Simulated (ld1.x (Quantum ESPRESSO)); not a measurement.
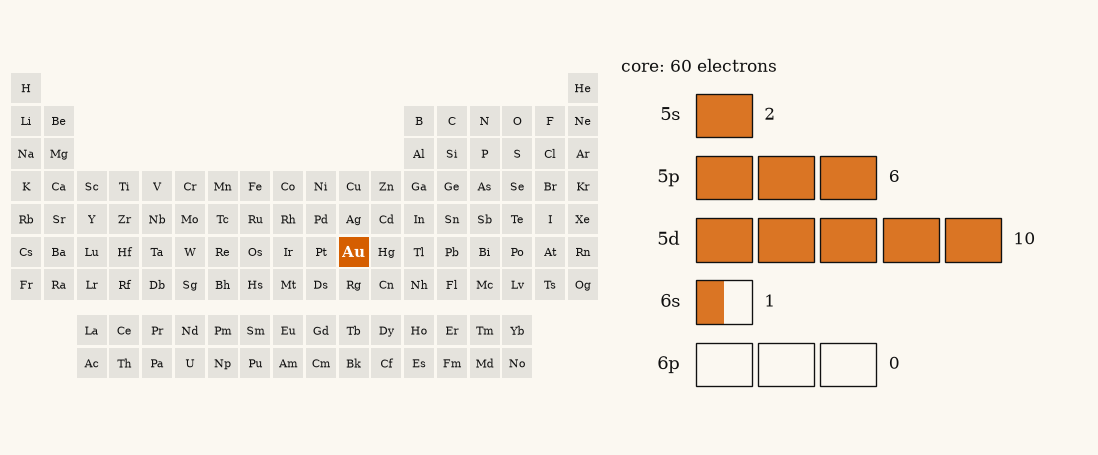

Left, the place of gold in the periodic table; right, the valence shells of the reference configuration: a box for each of the 2l + 1 orbitals, shaded by the share of the shell that is filled, with the electron count at the right.

**Run report: Au, pseudopotential generation (part 1 of 2)**

- system: gold (Au, Z = 79), core [Kr] 4d10 4f14, reference valence 5s2 5p6 5d10 6s1 6p0, valence charge 19.
- method: PAW potential, LDA (PZ), fully relativistic, made with ld1.x (Quantum ESPRESSO) 7.5

**The input**
```
 &input
   title='Au', zed=79., rel=2, dft='PZ', iswitch=3,
   config='[Xe] 4f14 5d10 6s1 6p0', rel_dist='average',
   nld=5, rlderiv=2.65, eminld=-10.0, emaxld=5.0, deld=0.04
 /
 &inputp
   pseudotype=3, lpaw=.true., tm=.true., lloc=-1, rcloc=1.35,
   nlcc=.false.,
   which_augfun='BESSEL', rmatch_augfun=1.15,
   file_pseudopw='Au.UPF', file_wfcaegen='ae.wfc', file_wfcncgen='nc.wfc', file_beta='beta', file_chi='chi', file_wfcusgen='us.wfc'
 /
6
5S  1  0   2.00   0.00  1.55  1.65  0.0
6S  2  0   1.00   0.00  1.55  1.65  0.0
5P  2  1   6.00   0.00  1.40  1.60  0.0
6P  3  1   0.00   0.00  1.40  1.60  0.0
5D  3  2  10.00   0.00  1.80  2.45  0.0
5D  3  2   0.00   0.05  1.80  2.45  0.0
 &test
   configts(1)='5s2 5p6 5d10 6s1 6p0'
 /
```

**Input of the test run**
```
 &input
   title='Au', zed=79., rel=2, dft='PZ', iswitch=2,
   config='[Xe] 4f14 5d10 6s1 6p0', rel_dist='average'
 /
 &test
   file_pseudo='Au.UPF', nconf=8,
   configts(1)='5s2 5p6 5d10 6s1 6p0',
   configts(2)='5s2 5p6 5d10 6s0 6p0',
   configts(3)='5s2 5p6 5d9 6s0 6p0',
   configts(4)='5s2 5p6 5d8 6s0 6p0',
   configts(5)='5s2 5p6 5d7 6s0 6p0',
   configts(6)='5s2 5p6 5d10 6s0.5 6p0',
   configts(7)='5s2 5p6 5d9 6s1 6p0',
   configts(8)='5s2 5p6 5d9 6s2 6p0'
 /
```

Run as:
```bash
ld1.x < Au.in > Au.out
```

**Output**
```
     Program LD1 v.7.5
 state nlj           5           2   1.5000000000000000       not converged
 state nlj           5           2   2.5000000000000000       not converged
 state nlj           5           1  0.50000000000000000       not converged
 state nlj           5           1   1.5000000000000000       not converged
 state nlj           4           3   2.5000000000000000       not converged
 state nlj           4           3   3.5000000000000000       not converged
 state nlj           5           2   1.5000000000000000       not converged
 state nlj           5           2   2.5000000000000000       not converged
 state nlj           6           0  0.50000000000000000       not converged
 state nlj           6           1  0.50000000000000000       not converged
 state nlj           6           1   1.5000000000000000       not converged
 classical turning point too close to mesh           6           1           1
 classical turning point too close to mesh           6           1          -2
     --------------------------- All-electron run ----------------------------

     Au
     dirac relativistic calculation

     atomic number is 79.00
     dft =PZ   lsd =0 sic =0 latt =0  beta=0.20 tr2=1.0E-14
     Exchange-correlation= PZ
                           (   1   1   0   0   0   0   0)
     mesh =1279 r(mesh) = 100.03820 a.u. xmin = -7.00 dx = 0.01250
     1 Ry =  13.60569312 eV, c = 137.03599908

     n l j   nl                  e(Ry)          e(Ha)          e(eV)
     Spin orbit split results
     1 0 0.5 1S 1( 2.00)     -5923.3921     -2961.6960    -80591.8551
     2 0 0.5 2S 1( 2.00)     -1044.3807      -522.1903    -14209.5229
     2 1 0.5 2P 1( 2.00)     -1001.6812      -500.8406    -13628.5674
     2 1 1.5 2P 1( 4.00)      -866.8888      -433.4444    -11794.6232
     3 0 0.5 3S 1( 2.00)      -246.4505      -123.2253     -3353.1302
     3 1 0.5 3P 1( 2.00)      -227.2349      -113.6174     -3091.6880
     3 1 1.5 3P 1( 4.00)      -197.4966       -98.7483     -2687.0778
     4 0 0.5 4S 1( 2.00)       -53.4415       -26.7207      -727.1080
     4 1 0.5 4P 1( 2.00)       -45.2524       -22.6262      -615.6899
     4 1 1.5 4P 1( 4.00)       -38.1023       -19.0511      -518.4077
     3 2 1.5 3D 1( 4.00)      -165.5274       -82.7637     -2252.1144
     3 2 2.5 3D 1( 6.00)      -159.1318       -79.5659     -2165.0982
     5 0 0.5 5S 1( 2.00)        -7.9758        -3.9879      -108.5157
     5 1 0.5 5P 1( 2.00)        -5.3104        -2.6552       -72.2510
     5 1 1.5 5P 1( 4.00)        -4.0845        -2.0422       -55.5720
     4 2 1.5 4D 1( 4.00)       -24.6891       -12.3446      -335.9129
     4 2 2.5 4D 1( 6.00)       -23.3577       -11.6789      -317.7980
     4 3 2.5 4F 1( 6.00)        -6.1362        -3.0681       -83.4877
     4 3 3.5 4F 1( 8.00)        -5.8558        -2.9279       -79.6722
     5 2 1.5 5D 1( 4.00)        -0.5942        -0.2971        -8.0847
     5 2 2.5 5D 1( 6.00)        -0.4812        -0.2406        -6.5471
     6 0 0.5 6S 1( 1.00)        -0.4488        -0.2244        -6.1064
     6 1 0.5 6P 1( 0.00)        -0.0977        -0.0489        -1.3297
     6 1 1.5 6P 1( 0.00)        -0.0559        -0.0279        -0.7605
     Averaged results
     1 0     1S 1( 2.00)     -5923.3921     -2961.6960    -80591.8551
     2 0     2S 1( 2.00)     -1044.3807      -522.1903    -14209.5229
     2 1     2P 1( 6.00)      -911.8196      -455.9098    -12405.9379
     3 0     3S 1( 2.00)      -246.4505      -123.2253     -3353.1302
     3 1     3P 1( 6.00)      -207.4093      -103.7047     -2821.9479
     4 0     4S 1( 2.00)       -53.4415       -26.7207      -727.1080
     4 1     4P 1( 6.00)       -40.4856       -20.2428      -550.8351
     3 2     3D 1(10.00)      -161.6900       -80.8450     -2199.9047
     5 0     5S 1( 2.00)        -7.9758        -3.9879      -108.5157
     5 1     5P 1( 6.00)        -4.4931        -2.2465       -61.1317
     4 2     4D 1(10.00)       -23.8903       -11.9451      -325.0440
     4 3     4F 1(14.00)        -5.9760        -2.9880       -81.3074
     5 2     5D 1(10.00)        -0.5264        -0.2632        -7.1622
     6 0     6S 1( 1.00)        -0.4488        -0.2244        -6.1064
     6 1     6P 1( 0.00)        -0.0698        -0.0349        -0.9503

     final scf error:  3.6E-15 reached in  36 iterations

     Etot =  -38075.090438 Ry,  -19037.545219 Ha, -518037.996136 eV

     Ekin =   43748.329882 Ry,   21874.164941 Ha,  595226.351013 eV
     Encl =  -95939.619006 Ry,  -47969.809503 Ha,-1305325.014533 eV
     Eh   =   14825.896804 Ry,    7412.948402 Ha,  201716.602185 eV
     Exc  =    -709.698118 Ry,    -354.849059 Ha,   -9655.934801 eV

     normalization and overlap integrals

     s(1S/1S) =  1.000000  <r> =   0.0169  <r2> =    0.0004  r(max) =   0.0104
     s(2S/2S) =  1.000000  <r> =   0.0705  <r2> =    0.0059  r(max) =   0.0604
     s(2P/2P) =  1.000000  <r> =   0.0580  <r2> =    0.0042  r(max) =   0.0447
     s(2P/2P) =  1.000000  <r> =   0.0665  <r2> =    0.0054  r(max) =   0.0520
     s(3S/3S) =  1.000000  <r> =   0.1834  <r2> =    0.0386  r(max) =   0.1704
     s(3P/3P) =  1.000000  <r> =   0.1737  <r2> =    0.0352  r(max) =   0.1581
     s(3P/3P) =  1.000000  <r> =   0.1894  <r2> =    0.0416  r(max) =   0.1726
     s(4S/4S) =  1.000000  <r> =   0.4071  <r2> =    0.1873  r(max) =   0.3841
     s(4P/4P) =  1.000000  <r> =   0.4095  <r2> =    0.1911  r(max) =   0.3793
     s(4P/4P) =  1.000000  <r> =   0.4438  <r2> =    0.2240  r(max) =   0.4140
     s(3D/3D) =  1.000000  <r> =   0.1649  <r2> =    0.0319  r(max) =   0.1361
     s(3D/3D) =  1.000000  <r> =   0.1697  <r2> =    0.0337  r(max) =   0.1395
     s(5S/5S) =  1.000000  <r> =   0.9267  <r2> =    0.9644  r(max) =   0.8441
     s(5P/5P) =  1.000000  <r> =   1.0023  <r2> =    1.1370  r(max) =   0.8986
     s(5P/5P) =  1.000000  <r> =   1.1031  <r2> =    1.3796  r(max) =   0.9807
     s(4D/4D) =  1.000000  <r> =   0.4521  <r2> =    0.2365  r(max) =   0.4038
     s(4D/4D) =  1.000000  <r> =   0.4634  <r2> =    0.2483  r(max) =   0.4140
     s(4F/4F) =  1.000000  <r> =   0.4953  <r2> =    0.2975  r(max) =   0.3746
     s(4F/4F) =  1.000000  <r> =   0.5023  <r2> =    0.3061  r(max) =   0.3793
     s(5D/5D) =  1.000000  <r> =   1.5724  <r2> =    2.9860  r(max) =   1.1979
     s(5D/5D) =  1.000000  <r> =   1.6593  <r2> =    3.3537  r(max) =   1.2282
     s(6S/6S) =  1.000000  <r> =   2.8369  <r2> =    9.2717  r(max) =   2.3234
     s(6P/6P) =  1.000000  <r> =   4.2036  <r2> =   21.2524  r(max) =   3.1363
     s(6P/6P) =  1.000000  <r> =   4.9977  <r2> =   30.3955  r(max) =   3.6897

     ------------------------ End of All-electron run ------------------------

     --------------------- Generating PAW atomic setup --------------------

      Generating local potential from pseudized AE potential:
      Matching radius rcloc =   1.3500

      Local pseudo, rcloc= 1.357 Estimated cut-off energy=    13.83 Ry

      Computing core charge for PAW:

       r > 0.74 : true rho core
       r < 0.74 : rho core = a sin(br)/r    a=  54.38  b=   3.64

      Integrated core pseudo-charge :  14.54

     Fully relativistic calculation: |psi|^2

     Wfc 5S LC norm =  0.99940962 SC norm =  0.00059038 missing  0.00000000
     Speed at rcutus      0.714 a.u.,  v/c =  0.005212,  (v/c)^2 = -0.00002716

     Wfc 6S LC norm =  0.99993996 SC norm =  0.00005761 missing  0.00000243
     Speed at rcutus      0.807 a.u.,  v/c =  0.005889,  (v/c)^2 =  0.00003468

     Wfc 5P LC norm =  0.99949515 SC norm =  0.00050485 missing  0.00000000
     Speed at rcutus      0.669 a.u.,  v/c =  0.004880,  (v/c)^2 = -0.00002381

     Wfc 5P LC norm =  0.99957637 SC norm =  0.00042360 missing  0.00000003
     Speed at rcutus      0.540 a.u.,  v/c =  0.003939,  (v/c)^2 = -0.00001551

     Wfc 6P LC norm =  0.99997491 SC norm =  0.00002488 missing  0.00000021
     Speed at rcutus      0.397 a.u.,  v/c =  0.002899,  (v/c)^2 =  0.00000841

     Wfc 6P LC norm =  0.99998284 SC norm =  0.00001416 missing  0.00000299
     Speed at rcutus      0.210 a.u.,  v/c =  0.001533,  (v/c)^2 =  0.00000235

     Wfc 5D LC norm =  0.99978055 SC norm =  0.00021942 missing  0.00000004
     Speed at rcutus      0.263 a.u.,  v/c =  0.001917,  (v/c)^2 =  0.00000367

     Wfc 5D LC norm =  0.99980057 SC norm =  0.00019776 missing  0.00000167
     Speed at rcutus      0.317 a.u.,  v/c =  0.002315,  (v/c)^2 =  0.00000536
      Wfc-us  5S rcutus= 1.658  Estimated cut-off energy=    20.82 Ry
      Wfc-us  6S rcutus= 1.658  Estimated cut-off energy=    42.16 Ry
      Wfc-us  5P rcutus= 1.617  Estimated cut-off energy=    33.07 Ry
      Wfc-us  5P rcutus= 1.617  Estimated cut-off energy=    32.39 Ry
      Wfc-us  6P rcutus= 1.617  Estimated cut-off energy=    61.00 Ry
      Wfc-us  6P rcutus= 1.617  Estimated cut-off energy=    57.91 Ry
      Wfc-us  5D rcutus= 2.473  Estimated cut-off energy=    19.48 Ry
      Wfc-us  5D rcutus= 2.473  Estimated cut-off energy=    19.36 Ry
      Wfc-us  5D rcutus= 2.473  Estimated cut-off energy=    31.55 Ry
      Wfc-us  5D rcutus= 2.473  Estimated cut-off energy=    28.57 Ry

     Required augmentation: BESSEL   radius:    1.150000
     Suggested rho cutoff for augmentation:  74.58 Ry

     Estimated PAW energy = -947.796089 Ryd

     The PAW screened D coefficients
    12.46716     9.68736     0.00000     0.00000     0.00000     0.00000
     0.00000     0.00000     0.00000     0.00000
     9.68736     5.87448     0.00000     0.00000     0.00000     0.00000
     0.00000     0.00000     0.00000     0.00000
     0.00000     0.00000     1.47885     0.00000     1.94346     0.00000
     0.00000     0.00000     0.00000     0.00000
     0.00000     0.00000     0.00000     3.44025     0.00000     1.29694
     0.00000     0.00000     0.00000     0.00000
     0.00000     0.00000     1.94346     0.00000     0.75236     0.00000
     0.00000     0.00000     0.00000     0.00000
     0.00000     0.00000     0.00000     1.29694     0.00000     0.34188
     0.00000     0.00000     0.00000     0.00000
     0.00000     0.00000     0.00000     0.00000     0.00000     0.00000
    -0.44416     0.00000    -0.01390     0.00000
     0.00000     0.00000     0.00000     0.00000     0.00000     0.00000
     0.00000    -0.32403     0.00000    -0.06361
     0.00000     0.00000     0.00000     0.00000     0.00000     0.00000
    -0.01390     0.00000     0.05286     0.00000
     0.00000     0.00000     0.00000     0.00000     0.00000     0.00000
     0.00000    -0.06361     0.00000     0.01419

     The PAW descreened D coefficients (US)
     7.59214     0.80393     0.00000     0.00000     0.00000     0.00000
     0.00000     0.00000     0.00000     0.00000
     0.80393    -0.70086     0.00000     0.00000     0.00000     0.00000
     0.00000     0.00000     0.00000     0.00000
     0.00000     0.00000     6.05324     0.00000    -1.08203     0.00000
     0.00000     0.00000     0.00000     0.00000
     0.00000     0.00000     0.00000     3.39740     0.00000    -0.34326
     0.00000     0.00000     0.00000     0.00000
     0.00000     0.00000    -1.08203     0.00000    -1.33692     0.00000
     0.00000     0.00000     0.00000     0.00000
     0.00000     0.00000     0.00000    -0.34326     0.00000    -0.35578
     0.00000     0.00000     0.00000     0.00000
     0.00000     0.00000     0.00000     0.00000     0.00000     0.00000
    13.96839     0.00000     5.89059     0.00000
     0.00000     0.00000     0.00000     0.00000     0.00000     0.00000
     0.00000    12.47869     0.00000     6.68464
     0.00000     0.00000     0.00000     0.00000     0.00000     0.00000
     5.89059     0.00000     1.37058     0.00000
     0.00000     0.00000     0.00000     0.00000     0.00000     0.00000
     0.00000     6.68464     0.00000     3.46286

     ------------------- End of pseudopotential generation -------------------

 state nlj           5           2   1.5000000000000000       not converged
 state nlj           5           2   2.5000000000000000       not converged
 state nlj           5           1  0.50000000000000000       not converged
 state nlj           5           1   1.5000000000000000       not converged
 state nlj           4           3   2.5000000000000000       not converged
 state nlj           4           3   3.5000000000000000       not converged
 state nlj           5           2   1.5000000000000000       not converged
 state nlj           5           2   2.5000000000000000       not converged
 state nlj           6           0  0.50000000000000000       not converged
 state nlj           6           1  0.50000000000000000       not converged
 state nlj           6           1   1.5000000000000000       not converged
 classical turning point too close to mesh           6           1           1
 classical turning point too close to mesh           6           1          -2
     --------------------------- All-electron run ----------------------------

     Au
     dirac relativistic calculation

     atomic number is 79.00
     dft = SLA  PZ   NOGX NOGC   lsd =0 sic =0 latt =0  beta=0.20 tr2=1.0E-14
     Exchange-correlation=  SLA  PZ   NOGX NOGC
                           (   1   1   0   0   0   0   0)
     mesh =1279 r(mesh) = 100.03820 a.u. xmin = -7.00 dx = 0.01250
     1 Ry =  13.60569312 eV, c = 137.03599908

     n l j   nl                  e(Ry)          e(Ha)          e(eV)
     Spin orbit split results
     1 0 0.5 1S 1( 2.00)     -5923.3921     -2961.6960    -80591.8551
     2 0 0.5 2S 1( 2.00)     -1044.3807      -522.1903    -14209.5229
     2 1 0.5 2P 1( 2.00)     -1001.6812      -500.8406    -13628.5674
     2 1 1.5 2P 1( 4.00)      -866.8888      -433.4444    -11794.6232
     3 0 0.5 3S 1( 2.00)      -246.4505      -123.2253     -3353.1302
     3 1 0.5 3P 1( 2.00)      -227.2349      -113.6174     -3091.6880
     3 1 1.5 3P 1( 4.00)      -197.4966       -98.7483     -2687.0778
     4 0 0.5 4S 1( 2.00)       -53.4415       -26.7207      -727.1080
     4 1 0.5 4P 1( 2.00)       -45.2524       -22.6262      -615.6899
     4 1 1.5 4P 1( 4.00)       -38.1023       -19.0511      -518.4077
     3 2 1.5 3D 1( 4.00)      -165.5274       -82.7637     -2252.1144
     3 2 2.5 3D 1( 6.00)      -159.1318       -79.5659     -2165.0982
     5 0 0.5 5S 1( 2.00)        -7.9758        -3.9879      -108.5157
     5 1 0.5 5P 1( 2.00)        -5.3104        -2.6552       -72.2510
     5 1 1.5 5P 1( 4.00)        -4.0845        -2.0422       -55.5720
     4 2 1.5 4D 1( 4.00)       -24.6891       -12.3446      -335.9129
     4 2 2.5 4D 1( 6.00)       -23.3577       -11.6789      -317.7980
     4 3 2.5 4F 1( 6.00)        -6.1362        -3.0681       -83.4877
     4 3 3.5 4F 1( 8.00)        -5.8558        -2.9279       -79.6722
     5 2 1.5 5D 1( 4.00)        -0.5942        -0.2971        -8.0847
     5 2 2.5 5D 1( 6.00)        -0.4812        -0.2406        -6.5471
     6 0 0.5 6S 1( 1.00)        -0.4488        -0.2244        -6.1064
     6 1 0.5 6P 1( 0.00)        -0.0977        -0.0489        -1.3297
     6 1 1.5 6P 1( 0.00)        -0.0559        -0.0279        -0.7605
     Averaged results
     1 0     1S 1( 2.00)     -5923.3921     -2961.6960    -80591.8551
     2 0     2S 1( 2.00)     -1044.3807      -522.1903    -14209.5229
     2 1     2P 1( 6.00)      -911.8196      -455.9098    -12405.9379
     3 0     3S 1( 2.00)      -246.4505      -123.2253     -3353.1302
     3 1     3P 1( 6.00)      -207.4093      -103.7047     -2821.9479
     4 0     4S 1( 2.00)       -53.4415       -26.7207      -727.1080
     4 1     4P 1( 6.00)       -40.4856       -20.2428      -550.8351
     3 2     3D 1(10.00)      -161.6900       -80.8450     -2199.9047
     5 0     5S 1( 2.00)        -7.9758        -3.9879      -108.5157
     5 1     5P 1( 6.00)        -4.4931        -2.2465       -61.1317
     4 2     4D 1(10.00)       -23.8903       -11.9451      -325.0440
     4 3     4F 1(14.00)        -5.9760        -2.9880       -81.3074
     5 2     5D 1(10.00)        -0.5264        -0.2632        -7.1622
     6 0     6S 1( 1.00)        -0.4488        -0.2244        -6.1064
     6 1     6P 1( 0.00)        -0.0698        -0.0349        -0.9503

     final scf error:  3.6E-15 reached in  36 iterations

     Etot =  -38075.090438 Ry,  -19037.545219 Ha, -518037.996136 eV

     Ekin =   43748.329882 Ry,   21874.164941 Ha,  595226.351013 eV
     Encl =  -95939.619006 Ry,  -47969.809503 Ha,-1305325.014533 eV
     Eh   =   14825.896804 Ry,    7412.948402 Ha,  201716.602185 eV
     Exc  =    -709.698118 Ry,    -354.849059 Ha,   -9655.934801 eV

     normalization and overlap integrals

     s(1S/1S) =  1.000000  <r> =   0.0169  <r2> =    0.0004  r(max) =   0.0104
     s(2S/2S) =  1.000000  <r> =   0.0705  <r2> =    0.0059  r(max) =   0.0604
     s(2P/2P) =  1.000000  <r> =   0.0580  <r2> =    0.0042  r(max) =   0.0447
     s(2P/2P) =  1.000000  <r> =   0.0665  <r2> =    0.0054  r(max) =   0.0520
     s(3S/3S) =  1.000000  <r> =   0.1834  <r2> =    0.0386  r(max) =   0.1704
     s(3P/3P) =  1.000000  <r> =   0.1737  <r2> =    0.0352  r(max) =   0.1581
     s(3P/3P) =  1.000000  <r> =   0.1894  <r2> =    0.0416  r(max) =   0.1726
     s(4S/4S) =  1.000000  <r> =   0.4071  <r2> =    0.1873  r(max) =   0.3841
     s(4P/4P) =  1.000000  <r> =   0.4095  <r2> =    0.1911  r(max) =   0.3793
     s(4P/4P) =  1.000000  <r> =   0.4438  <r2> =    0.2240  r(max) =   0.4140
     s(3D/3D) =  1.000000  <r> =   0.1649  <r2> =    0.0319  r(max) =   0.1361
     s(3D/3D) =  1.000000  <r> =   0.1697  <r2> =    0.0337  r(max) =   0.1395
     s(5S/5S) =  1.000000  <r> =   0.9267  <r2> =    0.9644  r(max) =   0.8441
     s(5P/5P) =  1.000000  <r> =   1.0023  <r2> =    1.1370  r(max) =   0.8986
     s(5P/5P) =  1.000000  <r> =   1.1031  <r2> =    1.3796  r(max) =   0.9807
     s(4D/4D) =  1.000000  <r> =   0.4521  <r2> =    0.2365  r(max) =   0.4038
     s(4D/4D) =  1.000000  <r> =   0.4634  <r2> =    0.2483  r(max) =   0.4140
     s(4F/4F) =  1.000000  <r> =   0.4953  <r2> =    0.2975  r(max) =   0.3746
     s(4F/4F) =  1.000000  <r> =   0.5023  <r2> =    0.3061  r(max) =   0.3793
     s(5D/5D) =  1.000000  <r> =   1.5724  <r2> =    2.9860  r(max) =   1.1979
     s(5D/5D) =  1.000000  <r> =   1.6593  <r2> =    3.3537  r(max) =   1.2282
     s(6S/6S) =  1.000000  <r> =   2.8369  <r2> =    9.2717  r(max) =   2.3234
     s(6P/6P) =  1.000000  <r> =   4.2036  <r2> =   21.2524  r(max) =   3.1363
     s(6P/6P) =  1.000000  <r> =   4.9977  <r2> =   30.3955  r(max) =   3.6897

     ------------------------ End of All-electron run ------------------------

     Computing logarithmic derivative in   2.64937
     Computing logarithmic derivative in   2.64937
     Computing the partial wave expansion
     R is outside the sphere for l=    0 j= 0.50
     R is outside the sphere for l=    0 j= 0.50
     R is outside the sphere for l=    1 j= 0.50
     R is outside the sphere for l=    1 j= 0.50
     R is outside the sphere for l=    1 j= 1.50
     R is outside the sphere for l=    1 j= 1.50
     R is outside the sphere for l=    2 j= 1.50
     R is outside the sphere for l=    2 j= 1.50
     R is outside the sphere for l=    2 j= 2.50
     R is outside the sphere for l=    2 j= 2.50

     ---------------------- Testing the pseudopotential ----------------------

     Au
     dirac relativistic calculation

     atomic number is 79.00   valence charge is 19.00
     dft = SLA  PZ   NOGX NOGC   lsd =0 sic =0 latt =0  beta=0.20 tr2=1.0E-14
     mesh =1279 r(mesh) = 100.03820 xmin = -7.00 dx = 0.01250

     n l  j  nl             e AE (Ry)       e PS (Ry)    De AE-PS (Ry)
     1 0 0.5 5S   1( 2.00)       -7.97575       -7.97575       -0.00000
     2 1 0.5 5P   1( 2.00)       -5.31035       -5.31035       -0.00000
     2 1 1.5 5P   1( 4.00)       -4.08447       -4.08447        0.00000
     3 2 1.5 5D   1( 4.00)       -0.59421       -0.59422        0.00000
     3 2 2.5 5D   1( 6.00)       -0.48120       -0.48121        0.00000
     2 0 0.5 6S   1( 1.00)       -0.44881       -0.44882        0.00000
     3 1 0.5 6P   1( 0.00)       -0.09773       -0.09772       -0.00001
     3 1 1.5 6P   1( 0.00)       -0.05590       -0.05590        0.00001

     eps = 9.1E-15  iter =  4

     Etot =  -38075.090438 Ry,  -19037.545219 Ha, -518037.996136 eV
     Etotps =  -947.796083 Ry,    -473.898041 Ha,  -12895.422647 eV

     Ekin =     480.073416 Ry,     240.036708 Ha,    6531.731576 eV
     Encl =    -951.701629 Ry,    -475.850815 Ha,  -12948.560312 eV
     Ehrt =     233.530261 Ry,     116.765130 Ha,    3177.341064 eV
     Ecxc =    -709.698131 Ry,    -354.849065 Ha,   -9655.934975 eV

     ---------------------- End of pseudopotential test ----------------------
```

(Continued in part 2.) Outcome of the run: generated.

The run behind this needed 4.1 s on one thread (processor not recorded).
